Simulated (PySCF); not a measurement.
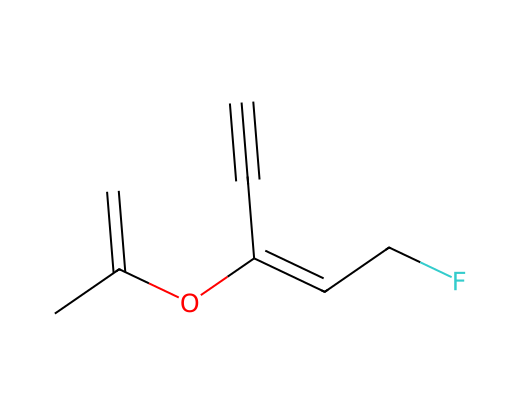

The computed structure is the end point of a PBE0-D3(BJ)/def2-SVP optimisation. No frequency run is at hand to confirm it as a minimum. Method: mPW1PW91/pcSseg-1, gas phase (PySCF 2.14.0).

Predict the main results.

The species is C₈H₉FO (`C#C/C(=C\CF)OC(=C)C`).
- dipole moment: 1.98 D
- HOMO energy (Kohn–Sham orbital): −6.87 eV
- LUMO energy (Kohn–Sham orbital): −1.20 eV
- HOMO–LUMO gap: 5.67 eV

The mPW1PW91/pcSseg-1 NMR shielding run behind this (19 atoms in its input) took 73 s (wall time) on one thread of Arm Neoverse N1, with a peak memory of 1.1 GiB. The host was shared, so the time is rough.
